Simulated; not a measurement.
# CH₇InOSSi: geometry optimisation

Aim: relax CH₇InOSSi at this level.

The runs use an electronic-structure code; RKS B3LYP-D4/def2-SVP.

## 1. The system as given

SMILES `C[Si](O)(S)[InH2]`, 12 atoms, charge 0, spin multiplicity 1.

Atoms are counted from 1 here; the program's logs count them from 0.

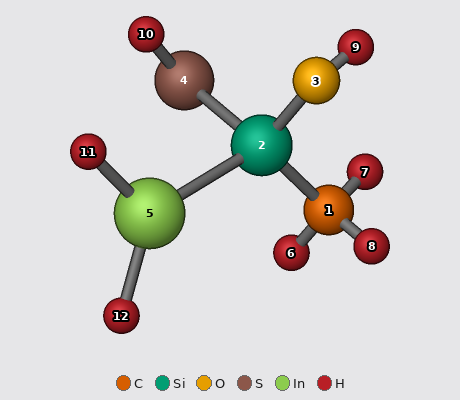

The starting geometry (carbon orange, silicon teal, oxygen amber, sulfur brown, indium green, hydrogen red); atoms are numbered from 1 in the order of the file.

Coordinates:

```
C    -0.8673    0.0261    1.6470
Si    0.0721   -0.3485    0.0522
O     1.1150   -1.6677    0.2235
S    -1.5486   -0.7523   -1.3858
In    1.2570    1.5580   -1.1983
H    -1.5274    0.9079    1.5135
H    -1.4987   -0.8344    1.9553
H    -0.1549    0.2482    2.4680
H     0.7038   -2.4744    0.5889
H    -0.7023   -1.0873   -2.4011
H     2.1230    1.1770   -2.6754
H     1.0283    3.2475   -0.7876
```

## 2. Relaxation

Contents of input.yaml:

```yaml
crystal:
  periodic: [false, false, false]
  atoms:
    - { symbol: C, position_ang: [-0.867281, 0.026118, 1.646959] }
    - { symbol: Si, position_ang: [0.072138, -0.348543, 0.052184] }
    - { symbol: O, position_ang: [1.114991, -1.667745, 0.223537] }
    - { symbol: S, position_ang: [-1.54859, -0.752324, -1.385771] }
    - { symbol: In, position_ang: [1.256986, 1.55798, -1.198286] }
    - { symbol: H, position_ang: [-1.527422, 0.907899, 1.513496] }
    - { symbol: H, position_ang: [-1.498711, -0.834355, 1.955265] }
    - { symbol: H, position_ang: [-0.154857, 0.248201, 2.467988] }
    - { symbol: H, position_ang: [0.703786, -2.474375, 0.588866] }
    - { symbol: H, position_ang: [-0.702338, -1.087295, -2.401135] }
    - { symbol: H, position_ang: [2.122998, 1.176974, -2.675447] }
    - { symbol: H, position_ang: [1.028309, 3.247455, -0.787646] }
basis:
  gaussian: { orbitals: def2-SVP }
hamiltonian:
  xc: { name: B3LYP }
  dispersion: d4
output:
  forces: true
relax:
  f_tol: 0.003
  max_steps: 120
```

Launch:

```console
dft run input.yaml --threads 1 --pin off --max-ram 2560MiB --backend cpu --events-out ev --progress --plain --runs-dir out
```

Log:

```text
Warning: RAYON_NUM_THREADS=1 ignored (pool sized by the plan → 1); use --threads N
The last accepted step is kept in <dir> (removed where the run ends without a failure and the disk answers)
Engine: dft, aarch64-unknown-linux-gnu
Functional definition: B3LYP
  parameter a0 = 0.2
  parameter ax = 0.72
  parameter ac = 0.81
  exchange = (1 - a0 - ax)*slater_x + ax*b88_x + a0*exact_x
  correlation = (1 - ac)*vwn_rpa_c + ac*lyp_c
1394 factors; integrals over basis functions are off by at most 3.9e-4 eV
mean field evaluation 1: about -27072.2341 eV, gradient 6.5e1 eV
mean field evaluation 2: about -27059.0631 eV, gradient 1.0e2 eV
mean field evaluation 4: about -27081.1060 eV, gradient 5.5e0 eV
mean field evaluation 8: about -27081.1911 eV, gradient 7.5e-2 eV
mean field evaluation 16: about -27081.1911 eV, gradient 2.2e-5 eV
mean field -27081.19113224 eV, -995.2154178190 hartree, gradient 2.2e-5 eV, S^2 0.000000; 0 other end points of the search recorded, 0 dependent functions left out
the calculation of the forces begins
reference -27081.19144909 eV, -995.2154294631 hartree; 36, 36 occupied and 89, 89 virtual orbitals, 1394 factors
relax step   1: F+E_penalty+E_count = -27081.72058973 eV  Δ(F+E_penalty+E_count) = +0.000e0 eV  max|allowed force component| = 4.901e-1 eV/Å  Δτ_max = 0.0000 Å  (27 SCF iters, accepted)
these checks for a lower state are left out or cut short: starts, cluster_reference, orbital_swaps, neighbouring_geometries, increment
1394 factors; integrals over basis functions are off by at most 3.8e-4 eV
mean field -27081.20144077 eV, -995.2157966506 hartree, gradient 6.0e-5 eV, S^2 0.000000; 0 other end points of the search recorded, 0 dependent functions left out
the calculation of the forces begins
reference -27081.20175800 eV, -995.2158083088 hartree; 36, 36 occupied and 89, 89 virtual orbitals, 1394 factors
relax step   2: F+E_penalty+E_count = -27081.73041299 eV  Δ(F+E_penalty+E_count) = -9.823e-3 eV  max|allowed force component| = 1.946e-1 eV/Å  Δτ_max = 0.0490 Å  (26 SCF iters, accepted)
these checks for a lower state are left out or cut short: starts, cluster_reference, orbital_swaps, neighbouring_geometries, increment
1394 factors; integrals over basis functions are off by at most 3.8e-4 eV
mean field -27081.20470880 eV, -995.2159167484 hartree, gradient 6.0e-5 eV, S^2 0.000000; 0 other end points of the search recorded, 0 dependent functions left out
the calculation of the forces begins
reference -27081.20502595 eV, -995.2159284037 hartree; 36, 36 occupied and 89, 89 virtual orbitals, 1394 factors
relax step   3: F+E_penalty+E_count = -27081.73399488 eV  Δ(F+E_penalty+E_count) = -3.582e-3 eV  max|allowed force component| = 8.343e-2 eV/Å  Δτ_max = 0.0270 Å  (25 SCF iters, accepted)
these checks for a lower state are left out or cut short: starts, cluster_reference, orbital_swaps, neighbouring_geometries, increment
1394 factors; integrals over basis functions are off by at most 3.8e-4 eV
mean field -27081.20720537 eV, -995.2160084957 hartree, gradient 5.7e-5 eV, S^2 0.000000; 0 other end points of the search recorded, 0 dependent functions left out
the calculation of the forces begins
reference -27081.20752287 eV, -995.2160201636 hartree; 36, 36 occupied and 89, 89 virtual orbitals, 1394 factors
relax step   4: F+E_penalty+E_count = -27081.73565245 eV  Δ(F+E_penalty+E_count) = -1.658e-3 eV  max|allowed force component| = 7.168e-2 eV/Å  Δτ_max = 0.0305 Å  (25 SCF iters, accepted)
these checks for a lower state are left out or cut short: starts, cluster_reference, orbital_swaps, neighbouring_geometries, increment
1394 factors; integrals over basis functions are off by at most 3.9e-4 eV
mean field evaluation 32: about -27081.1627 eV, gradient 3.1e0 eV
mean field -27081.21102888 eV, -995.2161490074 hartree, gradient 1.6e-5 eV, S^2 0.000000; 0 other end points of the search recorded, 0 dependent functions left out
the calculation of the forces begins
reference -27081.21134743 eV, -995.2161607137 hartree; 36, 36 occupied and 89, 89 virtual orbitals, 1394 factors
relax step   5: F+E_penalty+E_count = -27081.73770225 eV  Δ(F+E_penalty+E_count) = -2.050e-3 eV  max|allowed force component| = 5.185e-2 eV/Å  Δτ_max = 0.0807 Å  (29 SCF iters, accepted)
these checks for a lower state are left out or cut short: starts, cluster_reference, orbital_swaps, neighbouring_geometries, increment
1394 factors; integrals over basis functions are off by at most 3.9e-4 eV
mean field -27081.21087732 eV, -995.2161434376 hartree, gradient 1.8e-5 eV, S^2 0.000000; 0 other end points of the search recorded, 0 dependent functions left out
the calculation of the forces begins
reference -27081.21119557 eV, -995.2161551330 hartree; 36, 36 occupied and 89, 89 virtual orbitals, 1394 factors
relax step   6: F+E_penalty+E_count = -27081.73798944 eV  Δ(F+E_penalty+E_count) = -2.872e-4 eV  max|allowed force component| = 6.760e-2 eV/Å  Δτ_max = 0.0174 Å  (25 SCF iters, accepted)
these checks for a lower state are left out or cut short: starts, cluster_reference, orbital_swaps, neighbouring_geometries, increment
1394 factors; integrals over basis functions are off by at most 3.8e-4 eV
mean field -27081.21086864 eV, -995.2161431184 hartree, gradient 6.1e-5 eV, S^2 0.000000; 0 other end points of the search recorded, 0 dependent functions left out
the calculation of the forces begins
reference -27081.21118717 eV, -995.2161548243 hartree; 36, 36 occupied and 89, 89 virtual orbitals, 1394 factors
relax step   7: F+E_penalty+E_count = -27081.73780362 eV  Δ(F+E_penalty+E_count) = +1.858e-4 eV  max|allowed force component| = 2.877e-2 eV/Å  Δτ_max = 0.0463 Å  (25 SCF iters, rejected (line search))
these checks for a lower state are left out or cut short: starts, cluster_reference, orbital_swaps, neighbouring_geometries, increment
1394 factors; integrals over basis functions are off by at most 3.8e-4 eV
mean field -27081.21131830 eV, -995.2161596431 hartree, gradient 5.3e-5 eV, S^2 0.000000; 0 other end points of the search recorded, 0 dependent functions left out
the calculation of the forces begins
reference -27081.21163664 eV, -995.2161713419 hartree; 36, 36 occupied and 89, 89 virtual orbitals, 1394 factors
relax step   8: F+E_penalty+E_count = -27081.73842218 eV  Δ(F+E_penalty+E_count) = -4.327e-4 eV  max|allowed force component| = 1.491e-2 eV/Å  Δτ_max = 0.0180 Å  (26 SCF iters, accepted)
these checks for a lower state are left out or cut short: starts, cluster_reference, orbital_swaps, neighbouring_geometries, increment
1394 factors; integrals over basis functions are off by at most 3.8e-4 eV
mean field -27081.21119659 eV, -995.2161551704 hartree, gradient 5.4e-5 eV, S^2 0.000000; 0 other end points of the search recorded, 0 dependent functions left out
the calculation of the forces begins
reference -27081.21151480 eV, -995.2161668644 hartree; 36, 36 occupied and 89, 89 virtual orbitals, 1394 factors
relax step   9: F+E_penalty+E_count = -27081.73845718 eV  Δ(F+E_penalty+E_count) = -3.500e-5 eV  max|allowed force component| = 3.488e-2 eV/Å  Δτ_max = 0.0220 Å  (25 SCF iters, accepted)
these checks for a lower state are left out or cut short: starts, cluster_reference, orbital_swaps, neighbouring_geometries, increment
1394 factors; integrals over basis functions are off by at most 3.8e-4 eV
mean field evaluation 64: about -27081.2115 eV, gradient 2.6e-5 eV
mean field -27081.21149187 eV, -995.2161660219 hartree, gradient 2.6e-5 eV, S^2 0.000000; 0 other end points of the search recorded, 0 dependent functions left out
the calculation of the forces begins
reference -27081.21181016 eV, -995.2161777186 hartree; 36, 36 occupied and 89, 89 virtual orbitals, 1394 factors
relax step  10: F+E_penalty+E_count = -27081.73863774 eV  Δ(F+E_penalty+E_count) = -1.806e-4 eV  max|allowed force component| = 1.197e-2 eV/Å  Δτ_max = 0.0128 Å  (24 SCF iters, accepted)
these checks for a lower state are left out or cut short: starts, cluster_reference, orbital_swaps, neighbouring_geometries, increment
1394 factors; integrals over basis functions are off by at most 3.8e-4 eV
mean field -27081.21163112 eV, -995.2161711392 hartree, gradient 1.3e-5 eV, S^2 0.000000; 0 other end points of the search recorded, 0 dependent functions left out
the calculation of the forces begins
reference -27081.21194932 eV, -995.2161828327 hartree; 36, 36 occupied and 89, 89 virtual orbitals, 1394 factors
relax step  11: F+E_penalty+E_count = -27081.73878380 eV  Δ(F+E_penalty+E_count) = -1.461e-4 eV  max|allowed force component| = 1.353e-2 eV/Å  Δτ_max = 0.0233 Å  (24 SCF iters, accepted)
these checks for a lower state are left out or cut short: starts, cluster_reference, orbital_swaps, neighbouring_geometries, increment
1394 factors; integrals over basis functions are off by at most 3.8e-4 eV
mean field -27081.21191661 eV, -995.2161816308 hartree, gradient 1.4e-5 eV, S^2 0.000000; 0 other end points of the search recorded, 0 dependent functions left out
the calculation of the forces begins
reference -27081.21223487 eV, -995.2161933265 hartree; 36, 36 occupied and 89, 89 virtual orbitals, 1394 factors
relax step  12: F+E_penalty+E_count = -27081.73895442 eV  Δ(F+E_penalty+E_count) = -1.706e-4 eV  max|allowed force component| = 3.179e-2 eV/Å  Δτ_max = 0.0434 Å  (25 SCF iters, accepted)
these checks for a lower state are left out or cut short: starts, cluster_reference, orbital_swaps, neighbouring_geometries, increment
1394 factors; integrals over basis functions are off by at most 3.8e-4 eV
mean field -27081.21205264 eV, -995.2161866296 hartree, gradient 5.4e-5 eV, S^2 0.000000; 0 other end points of the search recorded, 0 dependent functions left out
the calculation of the forces begins
reference -27081.21237089 eV, -995.2161983253 hartree; 36, 36 occupied and 89, 89 virtual orbitals, 1394 factors
relax step  13: F+E_penalty+E_count = -27081.73904344 eV  Δ(F+E_penalty+E_count) = -8.903e-5 eV  max|allowed force component| = 3.204e-2 eV/Å  Δτ_max = 0.0442 Å  (26 SCF iters, accepted)
these checks for a lower state are left out or cut short: starts, cluster_reference, orbital_swaps, neighbouring_geometries, increment
1394 factors; integrals over basis functions are off by at most 3.8e-4 eV
mean field -27081.21213999 eV, -995.2161898398 hartree, gradient 2.5e-5 eV, S^2 0.000000; 0 other end points of the search recorded, 0 dependent functions left out
the calculation of the forces begins
reference -27081.21245831 eV, -995.2162015378 hartree; 36, 36 occupied and 89, 89 virtual orbitals, 1394 factors
relax step  14: F+E_penalty+E_count = -27081.73909391 eV  Δ(F+E_penalty+E_count) = -5.047e-5 eV  max|allowed force component| = 1.922e-2 eV/Å  Δτ_max = 0.0271 Å  (24 SCF iters, accepted)
these checks for a lower state are left out or cut short: starts, cluster_reference, orbital_swaps, neighbouring_geometries, increment
1394 factors; integrals over basis functions are off by at most 3.8e-4 eV
mean field -27081.21221381 eV, -995.2161925527 hartree, gradient 1.0e-5 eV, S^2 0.000000; 0 other end points of the search recorded, 0 dependent functions left out
the calculation of the forces begins
reference -27081.21253217 eV, -995.2162042519 hartree; 36, 36 occupied and 89, 89 virtual orbitals, 1394 factors
relax step  15: F+E_penalty+E_count = -27081.73915920 eV  Δ(F+E_penalty+E_count) = -6.528e-5 eV  max|allowed force component| = 1.274e-2 eV/Å  Δτ_max = 0.0111 Å  (24 SCF iters, accepted)
these checks for a lower state are left out or cut short: starts, cluster_reference, orbital_swaps, neighbouring_geometries, increment
1394 factors; integrals over basis functions are off by at most 3.8e-4 eV
mean field evaluation 96: about -27081.2122 eV, gradient 8.1e-2 eV
mean field -27081.21223734 eV, -995.2161934172 hartree, gradient 6.2e-5 eV, S^2 0.000000; 0 other end points of the search recorded, 0 dependent functions left out
the calculation of the forces begins
reference -27081.21255570 eV, -995.2162051170 hartree; 36, 36 occupied and 89, 89 virtual orbitals, 1394 factors
relax step  16: F+E_penalty+E_count = -27081.73917457 eV  Δ(F+E_penalty+E_count) = -1.537e-5 eV  max|allowed force component| = 1.215e-2 eV/Å  Δτ_max = 0.0040 Å  (21 SCF iters, accepted)
these checks for a lower state are left out or cut short: starts, cluster_reference, orbital_swaps, neighbouring_geometries, increment
1394 factors; integrals over basis functions are off by at most 3.8e-4 eV
mean field -27081.21227552 eV, -995.2161948204 hartree, gradient 2.2e-5 eV, S^2 0.000000; 0 other end points of the search recorded, 0 dependent functions left out
the calculation of the forces begins
reference -27081.21259393 eV, -995.2162065217 hartree; 36, 36 occupied and 89, 89 virtual orbitals, 1394 factors
relax step  17: F+E_penalty+E_count = -27081.73918571 eV  Δ(F+E_penalty+E_count) = -1.114e-5 eV  max|allowed force component| = 1.030e-2 eV/Å  Δτ_max = 0.0091 Å  (23 SCF iters, accepted)
these checks for a lower state are left out or cut short: starts, cluster_reference, orbital_swaps, neighbouring_geometries, increment
1394 factors; integrals over basis functions are off by at most 3.8e-4 eV
mean field -27081.21230098 eV, -995.2161957559 hartree, gradient 1.6e-5 eV, S^2 0.000000; 0 other end points of the search recorded, 0 dependent functions left out
the calculation of the forces begins
reference -27081.21261941 eV, -995.2162074581 hartree; 36, 36 occupied and 89, 89 virtual orbitals, 1394 factors
relax step  18: F+E_penalty+E_count = -27081.73919143 eV  Δ(F+E_penalty+E_count) = -5.717e-6 eV  max|allowed force component| = 8.415e-3 eV/Å  Δτ_max = 0.0077 Å  (23 SCF iters, accepted)
these checks for a lower state are left out or cut short: starts, cluster_reference, orbital_swaps, neighbouring_geometries, increment
1394 factors; integrals over basis functions are off by at most 3.8e-4 eV
mean field -27081.21232151 eV, -995.2161965105 hartree, gradient 7.0e-5 eV, S^2 0.000000; 0 other end points of the search recorded, 0 dependent functions left out
the calculation of the forces begins
reference -27081.21263997 eV, -995.2162082135 hartree; 36, 36 occupied and 89, 89 virtual orbitals, 1394 factors
relax step  19: F+E_penalty+E_count = -27081.73919491 eV  Δ(F+E_penalty+E_count) = -3.481e-6 eV  max|allowed force component| = 6.029e-3 eV/Å  Δτ_max = 0.0041 Å  (21 SCF iters, accepted)
these checks for a lower state are left out or cut short: starts, cluster_reference, orbital_swaps, neighbouring_geometries, increment
1394 factors; integrals over basis functions are off by at most 3.8e-4 eV
mean field -27081.21231512 eV, -995.2161962758 hartree, gradient 2.3e-5 eV, S^2 0.000000; 0 other end points of the search recorded, 0 dependent functions left out
the calculation of the forces begins
reference -27081.21263357 eV, -995.2162079783 hartree; 36, 36 occupied and 89, 89 virtual orbitals, 1394 factors
relax step  20: F+E_penalty+E_count = -27081.73919661 eV  Δ(F+E_penalty+E_count) = -1.702e-6 eV  max|allowed force component| = 3.381e-3 eV/Å  Δτ_max = 0.0011 Å  (19 SCF iters, accepted)
these checks for a lower state are left out or cut short: starts, cluster_reference, orbital_swaps, neighbouring_geometries, increment
1394 factors; integrals over basis functions are off by at most 3.8e-4 eV
mean field -27081.21232439 eV, -995.2161966163 hartree, gradient 2.4e-5 eV, S^2 0.000000; 0 other end points of the search recorded, 0 dependent functions left out
the calculation of the forces begins
reference -27081.21264284 eV, -995.2162083191 hartree; 36, 36 occupied and 89, 89 virtual orbitals, 1394 factors
relax step  21: F+E_penalty+E_count = -27081.73919776 eV  Δ(F+E_penalty+E_count) = -1.150e-6 eV  max|allowed force component| = 1.794e-3 eV/Å  Δτ_max = 0.0015 Å  (20 SCF iters, accepted)
1394 factors; integrals over basis functions are off by at most 3.8e-4 eV
mean field evaluation 128: about -27081.1266 eV, gradient 5.5e0 eV
mean field -27081.21232439 eV, -995.2161966163 hartree, gradient 2.4e-5 eV, S^2 0.000000; 1 other end points of the search recorded, 0 dependent functions left out
the calculation of the forces begins
reference -27081.21264284 eV, -995.2162083191 hartree; 36, 36 occupied and 89, 89 virtual orbitals, 1394 factors
Total energy: -27081.73951621 eV, -995.2355705583 hartree
Atom 0 at    -0.895083     0.051185     1.604998 Å, force    -0.000078    -0.000944    -0.000267 eV/Å
Atom 1 at     0.012953    -0.348918     0.004321 Å, force     0.000613     0.000834     0.001558 eV/Å
Atom 2 at     1.125909    -1.586528     0.221773 Å, force     0.000847    -0.000001    -0.000347 eV/Å
Atom 3 at    -1.605051    -0.949964    -1.340015 Å, force    -0.000432    -0.000643    -0.001794 eV/Å
Atom 4 at     1.276160     1.576814    -1.173579 Å, force     0.000763     0.001130    -0.000561 eV/Å
Atom 5 at    -1.595912     0.888996     1.459535 Å, force     0.000232    -0.000082    -0.000070 eV/Å
Atom 6 at    -1.471596    -0.817519     1.965804 Å, force     0.000091     0.000416     0.000054 eV/Å
Atom 7 at    -0.176433     0.337435     2.389653 Å, force    -0.000147     0.000160    -0.000393 eV/Å
Atom 8 at     0.785578    -2.427243     0.556899 Å, force    -0.000550    -0.000002     0.000092 eV/Å
Atom 9 at    -0.799540    -1.203139    -2.397989 Å, force    -0.000704     0.000307     0.001203 eV/Å
Atom 10 at     2.048612     1.257864    -2.707423 Å, force    -0.000328    -0.000181     0.000587 eV/Å
Atom 11 at     1.294412     3.221006    -0.583967 Å, force    -0.000307    -0.000994    -0.000064 eV/Å
Dipole moment:    -0.013289    -0.179225     0.272095 e Å
```

It took 2.7 min on 1 thread of Arm Neoverse V2, shared host; peak memory 0.34 GiB.

Relaxation path:

```
step  energy from step 1 (eV)  largest force component (eV/Å)
   1                   0.0000                          0.4901
   2                  -0.0098                          0.1946
   3                  -0.0134                          0.0834
   4                  -0.0151                          0.0717
   5                  -0.0171                          0.0518
   6                  -0.0174                          0.0676
   7                  -0.0172                          0.0288
   8                  -0.0178                          0.0149
   9                  -0.0179                          0.0349
  10                  -0.0180                          0.0120
  11                  -0.0182                          0.0135
  12                  -0.0184                          0.0318
  13                  -0.0185                          0.0320
  14                  -0.0185                          0.0192
  15                  -0.0186                          0.0127
  16                  -0.0186                          0.0122
  17                  -0.0186                          0.0103
  18                  -0.0186                          0.0084
  19                  -0.0186                          0.0060
  20                  -0.0186                          0.0034
  21                  -0.0186                          0.0018
```

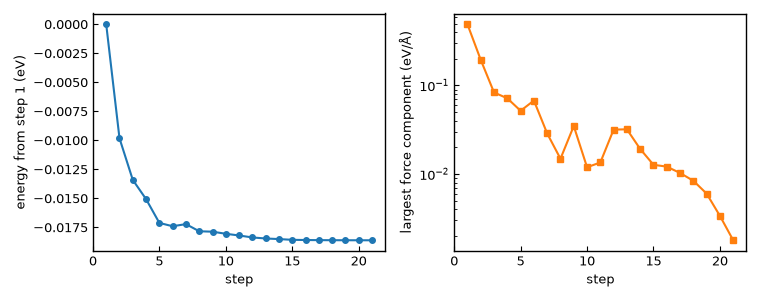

Energy and largest force along the relaxation.

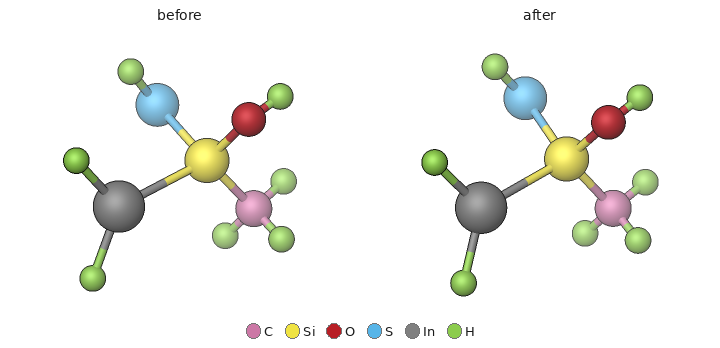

Before and after, at one scale.

Bonds that changed most:

```
   bond  before (Å)  after (Å)  change (Å)
Si2–In5       2.570      2.587      +0.017
 Si2–S4       2.204      2.188      -0.016
 Si2–O3       1.690      1.679      -0.012
 S4–H10       1.364      1.354      -0.010
  O3–H9       0.976      0.967      -0.009
  C1–H7       1.111      1.103      -0.008
  C1–H6       1.110      1.102      -0.008
  C1–H8       1.109      1.102      -0.008
```

## 3. Outcome

```
             quantity      value
        energy gained  0.0186 eV
root mean square move    0.143 Å
        dipole moment     1.57 D
```

**Reading.** Bond lengths: C1–Si2 1.883 Å, C1–H6 1.102 Å, C1–H7 1.103 Å, C1–H8 1.102 Å, Si2–O3 1.679 Å, Si2–S4 2.188 Å, Si2–In5 2.587 Å, O3–H9 0.967 Å, S4–H10 1.354 Å, In5–H11 1.747 Å, In5–H12 1.747 Å. Angles: Si2–C1–H6 110.9°, Si2–C1–H7 111.3°, Si2–C1–H8 110.2°, H6–C1–H7 108.0°, H6–C1–H8 108.1°, H7–C1–H8 108.2°, C1–Si2–O3 111.5°, C1–Si2–S4 102.9°, C1–Si2–In5 117.7°, O3–Si2–S4 111.6°, O3–Si2–In5 106.5°, S4–Si2–In5 106.6°, Si2–O3–H9 116.9°, Si2–S4–H10 95.3°, Si2–In5–H11 118.7°, Si2–In5–H12 123.5°, H11–In5–H12 117.6°. No frequencies were computed here.
